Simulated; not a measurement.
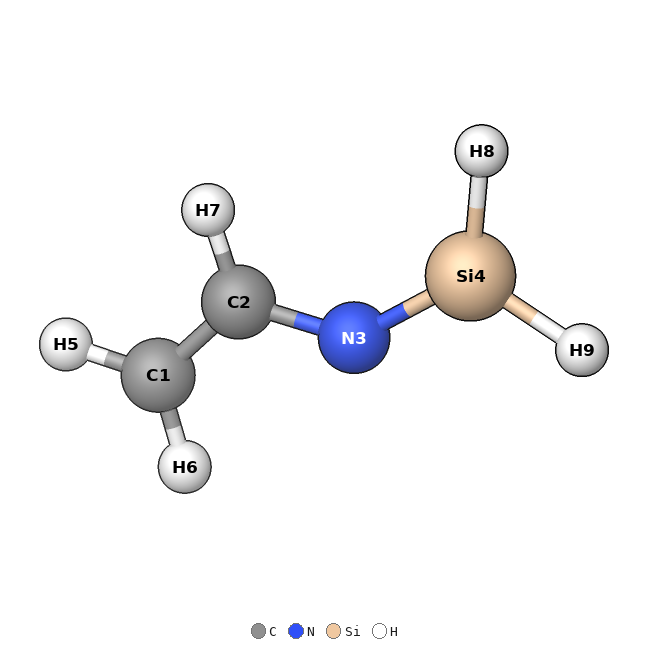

Numbered structure. Computed geometry: PBE-D4/def2-SVP optimisation. No frequency run is at hand to confirm it as a minimum.

Describe the coordination of atom 3.

Answer. N3 has 2 neighbours (C2 at 1.37, Si4 at 1.63 Å); the arrangement is bent.

How are the neighbours of atom 4 arranged?

Answer. Si4 has 3 neighbours (N3 at 1.63, H8 at 1.51, H9 at 1.49 Å); the arrangement is trigonal planar.

Describe the coordination of atom 2.

Answer. C2 has 3 neighbours (C1 at 1.36, N3 at 1.37, H7 at 1.11 Å); the arrangement is trigonal planar.

Describe the coordination of atom 1.

Answer. C1 has 3 neighbours (C2 at 1.36, H5 at 1.10, H6 at 1.10 Å); the arrangement is trigonal planar.

What is the dihedral angle C1–C2–N3–Si4?

Answer. 180° in size, that is anti.

Cost: the calculation behind this (9 atoms in its input) took 14 s (wall time) on 2 threads of Arm Neoverse V1. The host was shared, so the time is rough. The program was a development build.
